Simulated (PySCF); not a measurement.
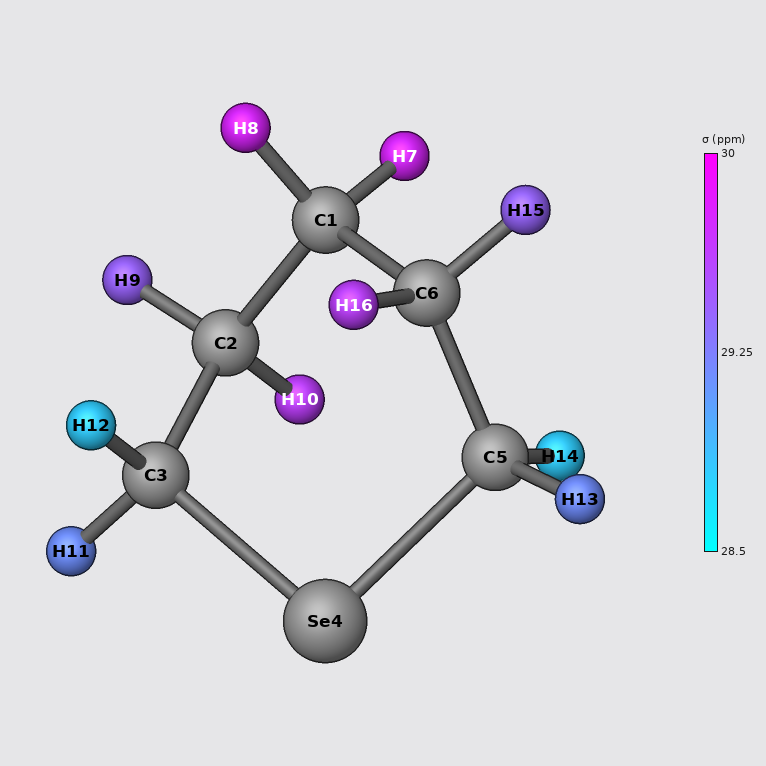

Atoms are coloured by their isotropic NMR shieldings (H only, the others grey). The geometry was computed by an optimisation with PBE0-D3(BJ)/def2-SVP. No frequency run is at hand to confirm it as a minimum. Level of theory: GIAO PBE0/pcSseg-1 NMR shielding, non-relativistic, gas phase (PySCF 2.14.0).

### Which H atom is the most shielded (lowest chemical shift)?

H7, H8 (29.78 to 29.79 ppm).

### Which H atom is the least shielded (highest chemical shift)?

H12, H14 (28.78 to 28.79 ppm).

### How wide is the range of H shifts?

1.01 ppm.

Give the isotropic NMR shieldings of the H atoms atom by atom.

```json
{"atom": "H7", "σ (ppm)": "29.78"}
{"atom": "H8", "σ (ppm)": "29.79"}
{"atom": "H9", "σ (ppm)": "29.41"}
{"atom": "H10", "σ (ppm)": "29.63"}
{"atom": "H11", "σ (ppm)": "29.15"}
{"atom": "H12", "σ (ppm)": "28.79"}
{"atom": "H13", "σ (ppm)": "29.17"}
{"atom": "H14", "σ (ppm)": "28.78"}
{"atom": "H15", "σ (ppm)": "29.40"}
{"atom": "H16", "σ (ppm)": "29.62"}
```

Time and hardware: the PBE0/pcSseg-1 NMR shielding run behind this (16 atoms in its input) took 23 s on one thread of Arm Neoverse V1, with a peak memory of 0.76 GiB. The host was shared with other jobs, which can slow a run.
